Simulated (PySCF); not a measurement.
## Geometry relaxation, with input and output: C6H7N (charge +1) (part 1 of 4)

System: C6H7N (4-methylpyridine), charge +1, multiplicity 2.
Method: HF/3-21G, UHF (PySCF 2.14.0).

The atoms were displaced at random from an optimised geometry. The geometry is that of the parent species in another charge or spin state.

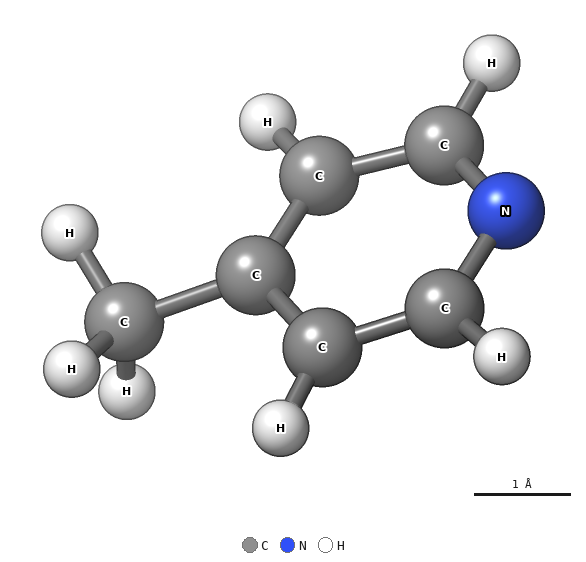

Figure 1. The input geometry (ball-and-stick view, seen at a tilt). Bond lengths as drawn: C–C 1.37 to 1.52 Å, C–H 1.05 to 1.14 Å and C–N 1.33 Å.

The input (calc.py)
```python
from pyscf import gto, symm
from pyscf.hessian import thermo
from pyscf.geomopt.geometric_solver import kernel as optimise

mol = gto.Mole()
mol.atom = [
    ('C', (0.516698, -1.230388, 1.518128)),
    ('C', (0.193627, -0.295299, 0.360872)),
    ('C', (-0.647505, -0.773429, -0.682826)),
    ('C', (-0.998928, 0.112187, -1.676212)),
    ('N', (-0.645993, 1.396848, -1.703445)),
    ('C', (0.119579, 1.840606, -0.716656)),
    ('C', (0.548848, 1.022854, 0.334442)),
    ('H', (0.577207, -2.299715, 1.157423)),
    ('H', (-0.210490, -1.215388, 2.316024)),
    ('H', (1.536813, -0.905417, 1.899915)),
    ('H', (-0.999710, -1.762880, -0.688621)),
    ('H', (-1.623385, -0.163190, -2.511886)),
    ('H', (0.455528, 2.859575, -0.773986)),
    ('H', (1.178221, 1.392944, 1.166048)),
]
mol.spin = 1
mol.charge = 1
mol.verbose = 3
mol.basis = '3-21g'
mol.max_memory = 1860
mol.build()

calc0 = mol.UHF()
calc0.conv_tol = 1e-10
calc0 = calc0.newton()
converged, mol_eq = optimise(calc0, maxsteps=80)
print('converged:', converged)
print(mol_eq.tostring())

calc0.reset(mol_eq)
mol = mol_eq
calc0.kernel()
etot = calc0.e_tot
print(f'total energy: {etot:.8f} hartree')
hess = calc0.Hessian().kernel()
modes = thermo.harmonic_analysis(mol, hess)
thermo.dump_normal_mode(mol, modes)
symm.geom.TOLERANCE = 1e-3  # for the symmetry number
th = thermo.thermo(calc0, modes['freq_au'], 298.15, 101325)
thermo.dump_thermo(mol, th)
```

Run on 1 thread of Arm Neoverse V2, 24 GiB of memory available, shared host.

Launched with:
```bash
OMP_NUM_THREADS=1 python calc.py
```

Output
```
#|     Arguments passed to driver run_optimizer():      |#
customengine              <pyscf.geomopt.geometric_solver.PySCFEngine object>
maxiter                   80
----------------------------------------------------------
Custom engine selected.
Bonds will be generated from interatomic distances less than 1.20 times sum of covalent radii
42 internal coordinates being used (instead of 42 Cartesians)
Internal coordinate system (atoms numbered from 1):
Distance 1-2
Distance 1-8
Distance 1-9
Distance 1-10
Distance 2-3
Distance 2-7
Distance 3-4
Distance 3-11
Distance 4-5
Distance 4-12
Distance 5-6
Distance 6-7
Distance 6-13
Distance 7-14
Angle 2-1-8
Angle 2-1-9
Angle 2-1-10
Angle 8-1-9
Angle 8-1-10
Angle 9-1-10
Angle 1-2-7
Angle 3-2-7
Angle 2-3-11
Angle 4-3-11
Angle 3-4-12
Angle 5-4-12
Angle 4-5-6
Angle 5-6-13
Angle 7-6-13
Angle 2-7-14
Angle 6-7-14
Out-of-Plane 2-1-3-7
Out-of-Plane 3-2-4-11
Out-of-Plane 4-3-5-12
Out-of-Plane 6-5-7-13
Out-of-Plane 7-2-6-14
Dihedral 8-1-2-3
Dihedral 8-1-2-7
Dihedral 9-1-2-3
Dihedral 9-1-2-7
Dihedral 10-1-2-3
Dihedral 10-1-2-7
Dihedral 1-2-3-4
Dihedral 1-2-3-11
Dihedral 7-2-3-4
Dihedral 7-2-3-11
Dihedral 1-2-7-6
Dihedral 1-2-7-14
Dihedral 3-2-7-6
Dihedral 3-2-7-14
Dihedral 2-3-4-5
Dihedral 2-3-4-12
Dihedral 11-3-4-5
Dihedral 11-3-4-12
Dihedral 3-4-5-6
Dihedral 12-4-5-6
Dihedral 4-5-6-7
Dihedral 4-5-6-13
Dihedral 5-6-7-2
Dihedral 5-6-7-14
Dihedral 13-6-7-2
Dihedral 13-6-7-14
Translation-X 1-14
Translation-Y 1-14
Translation-Z 1-14
Rotation-A 1-14
Rotation-B 1-14
Rotation-C 1-14
<class 'geometric.internal.Distance'> : 14
<class 'geometric.internal.Angle'> : 17
<class 'geometric.internal.OutOfPlane'> : 5
<class 'geometric.internal.Dihedral'> : 26
<class 'geometric.internal.TranslationX'> : 1
<class 'geometric.internal.TranslationY'> : 1
<class 'geometric.internal.TranslationZ'> : 1
<class 'geometric.internal.RotationA'> : 1
<class 'geometric.internal.RotationB'> : 1
<class 'geometric.internal.RotationC'> : 1
> ===== Optimization Info: ====
> Job type: Energy minimization
> Maximum number of optimization cycles: 80
> Initial / maximum trust radius (Angstrom): 0.100 / 0.300
> Convergence Criteria:
> Will converge when all 5 criteria are reached:
>  |Delta-E| < 1.00e-06
>  RMS-Grad  < 3.00e-04
>  Max-Grad  < 4.50e-04
>  RMS-Disp  < 1.20e-03
>  Max-Disp  < 1.80e-03
> === End Optimization Info ===

Geometry optimization cycle 1
Cartesian coordinates (Angstrom)
 Atom        New coordinates             dX        dY        dZ
   C   0.516698  -1.230388   1.518128    0.000000  0.000000  0.000000
   C   0.193627  -0.295299   0.360872    0.000000  0.000000  0.000000
   C  -0.647505  -0.773429  -0.682826    0.000000  0.000000  0.000000
   C  -0.998928   0.112187  -1.676212    0.000000  0.000000  0.000000
   N  -0.645993   1.396848  -1.703445    0.000000  0.000000  0.000000
   C   0.119579   1.840606  -0.716656    0.000000  0.000000  0.000000
   C   0.548848   1.022854   0.334442    0.000000  0.000000  0.000000
   H   0.577207  -2.299715   1.157423    0.000000  0.000000  0.000000
   H  -0.210490  -1.215388   2.316024    0.000000  0.000000  0.000000
   H   1.536813  -0.905417   1.899915    0.000000  0.000000  0.000000
   H  -0.999710  -1.762880  -0.688621    0.000000  0.000000  0.000000
   H  -1.623385  -0.163190  -2.511886    0.000000  0.000000  0.000000
   H   0.455528   2.859575  -0.773986    0.000000  0.000000  0.000000
   H   1.178221   1.392944   1.166048    0.000000  0.000000  0.000000

WARN: Mole.unit (angstrom) is changed to Bohr

WARN: HOMO -0.246011080079187 >= LUMO -0.246011080079187

converged SCF energy = -283.814349415685  <S^2> = 0.86032546  2S+1 = 2.1074396
--------------- SecondOrderUHF_Scanner gradients ---------------
         x                y                z
0 C    -0.0449546745     0.0127084742     0.0098646040
1 C     0.0305617433     0.0318839926    -0.0059559121
2 C    -0.0348945186     0.0014649846    -0.0480135299
3 C     0.0290917356    -0.0456790833     0.0599543662
4 N    -0.0006823791     0.0060881659    -0.0018036622
5 C    -0.0008446614    -0.0271390286     0.0250688472
6 C    -0.0273771190     0.0162912469    -0.0479331739
7 H    -0.0028399405    -0.0288329835    -0.0091410645
8 H     0.0022346664    -0.0078354699     0.0001607267
9 H     0.0300683010     0.0177562977     0.0030306344
10 H     0.0048642510     0.0156650181     0.0002336419
11 H    -0.0037087173     0.0059109622    -0.0067278946
12 H     0.0044776826     0.0017810001    -0.0002999333
13 H     0.0140036304    -0.0000635769     0.0215623499
----------------------------------------------
cycle 1: E = -283.814349416  dE = -283.814  norm(grad) = 0.149341
Step    0 : Gradient = 3.991e-02/8.079e-02 (rms/max) Energy = -283.8143494157
Hessian Eigenvalues: 2.30000e-02 2.30003e-02 2.30017e-02 ... 5.08607e-01 5.77491e-01 5.96669e-01

Geometry optimization cycle 2
Cartesian coordinates (Angstrom)
 Atom        New coordinates             dX        dY        dZ
   C   0.583822  -1.242402   1.563015    0.067124 -0.012014  0.044887
   C   0.149441  -0.362022   0.407380   -0.044186 -0.066723  0.046508
   C  -0.655634  -0.688061  -0.699847   -0.008129  0.085368 -0.017021
   C  -1.068277   0.167945  -1.784073   -0.069349  0.055758 -0.107861
   N  -0.640025   1.426076  -1.748970    0.005968  0.029228 -0.045525
   C   0.134374   1.799207  -0.732621    0.014795 -0.041399 -0.015965
   C   0.533760   0.957362   0.370535   -0.015088 -0.065492  0.036093
   H   0.664836  -2.271307   1.251382    0.087629  0.028408  0.093959
   H  -0.148573  -1.182315   2.356991    0.061917  0.033073  0.040967
   H   1.545851  -0.957246   1.957552    0.009038 -0.051829  0.057637
   H  -1.011049  -1.698724  -0.739138   -0.011339  0.064156 -0.050517
   H  -1.672893  -0.156549  -2.605574   -0.049508  0.006641 -0.093688
   H   0.449782   2.821506  -0.750179   -0.005746 -0.038069  0.023807
   H   1.135096   1.365838   1.152766   -0.043125 -0.027106 -0.013282
converged SCF energy = -283.819528742031  <S^2> = 0.85981629  2S+1 = 2.1069564
--------------- SecondOrderUHF_Scanner gradients ---------------
         x                y                z
0 C     0.0108984190     0.0109543715     0.0089619253
1 C    -0.0015966140    -0.0326675975     0.0166131249
2 C     0.0110860331     0.0606235941    -0.0138913253
3 C    -0.0257467259    -0.0319740847    -0.0215943314
4 N     0.0070521482     0.0072400623     0.0114778476
5 C     0.0007048959    -0.0123588470    -0.0030271818
6 C    -0.0014367790    -0.0007045568     0.0022606237
7 H     0.0015617896     0.0039071181     0.0004913489
8 H     0.0011700991     0.0003640313    -0.0016265597
9 H    -0.0014648523    -0.0058196978     0.0022744449
10 H     0.0018267926     0.0026913702     0.0024628307
11 H    -0.0001321897     0.0025016518    -0.0037139368
12 H    -0.0019117578     0.0003075455    -0.0011104575
13 H    -0.0020112589    -0.0050649609     0.0004216466
----------------------------------------------
cycle 2: E = -283.819528742  dE = -0.00517933  norm(grad) = 0.0913579
Step    1 : Displace = 8.714e-02/1.398e-01 (rms/max) Trust = 1.000e-01 (=) Grad = 2.442e-02/6.318e-02 (rms/max) E (change) = -283.8195287420 (-5.179e-03) Quality = 0.282
Hessian Eigenvalues: 2.28243e-02 2.30001e-02 2.30022e-02 ... 5.76876e-01 5.95197e-01 6.33310e-01

Geometry optimization cycle 3
Cartesian coordinates (Angstrom)
 Atom        New coordinates             dX        dY        dZ
   C   0.564990  -1.264401   1.515052   -0.018832 -0.022000 -0.047962
   C   0.137256  -0.342315   0.402614   -0.012185  0.019707 -0.004766
   C  -0.660839  -0.817673  -0.633478   -0.005205 -0.129613  0.066369
   C  -0.994828   0.183990  -1.671544    0.073449  0.016044  0.112529
   N  -0.616438   1.450283  -1.742271    0.023587  0.024207  0.006698
   C   0.159481   1.908581  -0.761186    0.025107  0.109374 -0.028566
   C   0.520017   0.991684   0.327114   -0.013743  0.034322 -0.043421
   H   0.628157  -2.262127   1.186503   -0.036679  0.009180 -0.064878
   H  -0.182165  -1.188568   2.297889   -0.033592 -0.006253 -0.059103
   H   1.495570  -1.030543   1.933988   -0.050281 -0.073297 -0.023564
   H  -1.015897  -1.843746  -0.685173   -0.004848 -0.145022  0.053965
   H  -1.600008  -0.165210  -2.473502    0.072885 -0.008660  0.132071
   H   0.454148   2.934683  -0.773804    0.004366  0.113178 -0.023625
   H   1.111067   1.424670   1.077019   -0.024029  0.058832 -0.075747
converged SCF energy = -283.818879326153  <S^2> = 0.8656884  2S+1 = 2.112523
--------------- SecondOrderUHF_Scanner gradients ---------------
         x                y                z
0 C     0.0260563890    -0.0161478759    -0.0064763684
1 C    -0.0008133654     0.0112754240     0.0137030039
2 C    -0.0073620504    -0.0361875548     0.0034413993
3 C     0.0125685501     0.0317319178     0.0078095754
4 N    -0.0104367898    -0.0054924173    -0.0110894833
5 C     0.0191014712     0.0356293234    -0.0022282843
6 C    -0.0028219637    -0.0176250163     0.0069297066
7 H     0.0030946159     0.0216023819     0.0089915821
8 H    -0.0008246613     0.0046481611    -0.0029918389
9 H    -0.0245650962    -0.0129822026    -0.0083404920
10 H    -0.0025576973    -0.0133690263     0.0031221829
11 H     0.0042539936    -0.0008006912     0.0055108493
12 H    -0.0033332197     0.0003095402    -0.0010981201
13 H    -0.0123601760    -0.0025919639    -0.0172837125
----------------------------------------------
cycle 3: E = -283.818879326  dE = 0.000649416  norm(grad) = 0.0911661
Step    2 : Displace = 1.034e-01/1.553e-01 (rms/max) Trust = 1.000e-01 (=) Grad = 2.437e-02/4.049e-02 (rms/max) E (change) = -283.8188793262 (+6.494e-04) Quality = -0.042
Hessian Eigenvalues: 2.29038e-02 2.30007e-02 2.30021e-02 ... 5.76501e-01 5.96340e-01 7.64645e-01

Geometry optimization cycle 4
Cartesian coordinates (Angstrom)
 Atom        New coordinates             dX        dY        dZ
   C   0.551334  -1.261315   1.508497   -0.013656  0.003086 -0.006555
   C   0.148819  -0.310334   0.408071    0.011563  0.031981  0.005457
   C  -0.648747  -0.768965  -0.636655    0.012093  0.048709 -0.003177
   C  -1.017827   0.162505  -1.701865   -0.022999 -0.021485 -0.030321
   N  -0.622400   1.423793  -1.744290   -0.005961 -0.026490 -0.002019
   C   0.147443   1.855960  -0.749886   -0.012038 -0.052621  0.011301
   C   0.551989   1.016517   0.367456    0.031972  0.024833  0.040341
   H   0.603455  -2.271237   1.149247   -0.024702 -0.009110 -0.037257
   H  -0.191353  -1.205294   2.298200   -0.009188 -0.016726  0.000311
   H   1.506381  -1.021683   1.931276    0.010811  0.008860 -0.002713
   H  -0.995585  -1.788460  -0.675420    0.020312  0.055287  0.009753
   H  -1.625508  -0.195491  -2.503801   -0.025499 -0.030281 -0.030298
   H   0.438945   2.883611  -0.778680   -0.015203 -0.051073 -0.004876
   H   1.153561   1.459700   1.127071    0.042495  0.035030  0.050053
converged SCF energy = -283.828308466766  <S^2> = 0.86583146  2S+1 = 2.1126585
--------------- SecondOrderUHF_Scanner gradients ---------------
         x                y                z
0 C     0.0077793110    -0.0056096801    -0.0065286898
1 C    -0.0054207787     0.0071515926     0.0014955471
2 C    -0.0000803490    -0.0150739691     0.0048559450
3 C     0.0004354304     0.0108690315    -0.0010125169
4 N    -0.0032637103     0.0039527945    -0.0053408076
5 C     0.0047658687     0.0014541881    -0.0050083924
6 C     0.0072069708    -0.0004450532     0.0132380885
7 H     0.0015625084     0.0056874642     0.0026766145
8 H    -0.0010347994     0.0028390406    -0.0013595584
9 H    -0.0066779345    -0.0047570419    -0.0017236688
10 H    -0.0013769120    -0.0052833640     0.0009182193
11 H     0.0016903870    -0.0014424336     0.0018071944
12 H    -0.0023948529    -0.0004671129     0.0001422247
13 H    -0.0031911395     0.0011245435    -0.0041601997
----------------------------------------------
cycle 4: E = -283.828308467  dE = -0.00942914  norm(grad) = 0.0334118
Step    3 : Displace = 4.630e-02/7.446e-02 (rms/max) Trust = 5.000e-02 (-) Grad = 8.930e-03/1.584e-02 (rms/max) E (change) = -283.8283084668 (-9.429e-03) Quality = 0.873
Hessian Eigenvalues: 2.29041e-02 2.30004e-02 2.30022e-02 ... 5.75875e-01 5.96038e-01 7.30143e-01

Geometry optimization cycle 5
Cartesian coordinates (Angstrom)
 Atom        New coordinates             dX        dY        dZ
   C   0.562676  -1.237874   1.554349    0.011342  0.023441  0.045853
   C   0.136933  -0.370528   0.384517   -0.011887 -0.060194 -0.023554
   C  -0.660982  -0.751649  -0.691458   -0.012236  0.017315 -0.054802
   C  -1.027125   0.165253  -1.737840   -0.009299  0.002748 -0.035975
   N  -0.626956   1.425541  -1.727978   -0.004556  0.001748  0.016311
   C   0.131003   1.849859  -0.724266   -0.016440 -0.006101  0.025620
   C   0.521022   0.952493   0.328435   -0.030967 -0.064025 -0.039021
   H   0.647174  -2.283549   1.247362    0.043719 -0.012312  0.098115
   H  -0.156732  -1.182866   2.364965    0.034621  0.022427  0.066765
   H   1.535320  -0.903785   1.931830    0.028940  0.117898  0.000554
   H  -1.024249  -1.750864  -0.760142   -0.028665  0.037596 -0.084722
   H  -1.646917  -0.151716  -2.553619   -0.021409  0.043775 -0.049818
   H   0.463911   2.868092  -0.730274    0.024965 -0.015519  0.048407
   H   1.145433   1.350904   1.113339   -0.008128 -0.108797 -0.013733
converged SCF energy = -283.82667088678  <S^2> = 0.86069429  2S+1 = 2.1077896
--------------- SecondOrderUHF_Scanner gradients ---------------
         x                y                z
0 C    -0.0050534842     0.0094930587     0.0054828662
1 C     0.0059338215    -0.0123243883     0.0098503769
2 C    -0.0005844122     0.0203146782    -0.0107771923
3 C    -0.0031247845    -0.0101008252    -0.0019194995
4 N     0.0024262825    -0.0094679442     0.0072185194
5 C     0.0048122770     0.0120138626     0.0083030851
6 C    -0.0173326137    -0.0134443995    -0.0230737491
7 H    -0.0005314595    -0.0070872004    -0.0028831590
8 H     0.0007128932    -0.0016485712     0.0019966339
9 H     0.0082644855     0.0041169873     0.0035302278
10 H     0.0020452936     0.0054987277     0.0007917718
11 H    -0.0017270364     0.0007584215    -0.0021607847
12 H     0.0015893960     0.0013581804    -0.0003024957
13 H     0.0025693413     0.0005194123     0.0039433991
----------------------------------------------
cycle 5: E = -283.826670887  dE = 0.00163758  norm(grad) = 0.0520196
Step    4 : Displace = 7.650e-02/1.213e-01 (rms/max) Trust = 7.071e-02 (+) Grad = 1.390e-02/3.184e-02 (rms/max) E (change) = -283.8266708868 (+1.638e-03) Quality = -0.521
Hessian Eigenvalues: 2.27851e-02 2.29089e-02 2.30015e-02 ... 5.94044e-01 6.54903e-01 7.22660e-01
```

Timing: the PySCF run behind this (14 atoms in its input) took 78 s on one thread of Arm Neoverse V2. The machine was shared, so the time is rough.
